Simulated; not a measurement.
Consider RuCl2 (1T sheet).

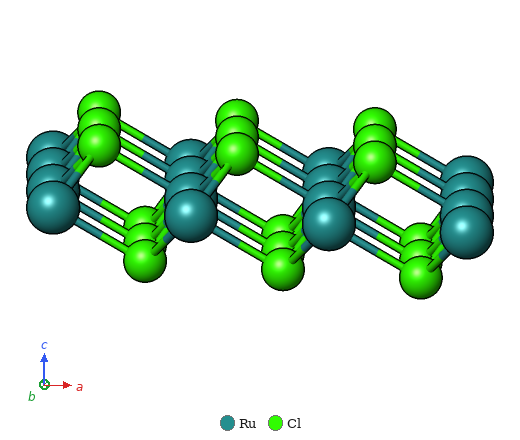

The structure (ruthenium teal, chlorine green). 3×3×1 cells are drawn. Some periodic images of atoms are drawn too.

The cell holds 3 atoms: 1 Ru and 2 Cl. Its edges and angles: a = 3.515 Å, b = 3.515 Å, c = 30.112 Å, α = 90.0°, β = 90.0°, γ = 120.0°. Vacuum lies along c.

```xyz
3
Lattice="0.0000 2.4854 2.4854 2.4854 -2.4854 0.0000 17.3850 17.3850 -17.3850" Properties=species:S:1:pos:R:3
Ru    5.5298    5.5298   -5.5298
Cl    7.8723    5.3869   -5.3869
Cl    5.6728    5.6728   -3.1874
```

The structure was relaxed with LDA. The structure was generated from a model, not taken from a measurement. The runs that relaxed it are not among those shown. The program's search for lower electronic states was switched off, so nothing shows that the state found is the lowest. PAW set soft_2, made with PBE.

A constrained-RPA run (non-magnetic LDA; Ru t2g + anion p, bands v9 to v1, 6×6×1 mesh, medium accuracy) builds 9 functions on bands 7.6 eV wide, with 18.0 electrons in the window. The bare on-site interaction is 14.4 eV and the bare J 0.56 eV.

Question: What U and J survive the screening?

On the Ru t2g shell, U = 3.25 eV (23 % of the bare value), U′ = 2.45 eV, J = 0.37 eV.

The parent state is non-magnetic and the interaction static (zero frequency); U depends on the window and the orbitals, so it belongs to this model alone. A window that holds the anion p bands defines a model with explicit ligands; its U belongs to that model and is not the U of DFT+U.

The run (SCF and constrained RPA, LDA, RuCl2, 3 atoms, k-mesh 12×12×1, cutoff 420 eV, screening k-mesh 6×6×1) took 5.5 min on 4 threads of Arm Neoverse V1, shared host.

[Paths, hosts, dates, memory and timing lines, banners, echoed tables and standing remarks are left out of the program output.]

[Logs are printed without paths, hosts, clocks, repeated set-up lines and the standing remarks that a program may print on its own settings, such as how far it seeks lower states.]

[Runs of the session that timed out or met a known fault of the program may be left out.]

[Hosts, paths, dates, database ids (printed as entryN), source tags and the programs' standing remarks are cut or masked in the printed files.]
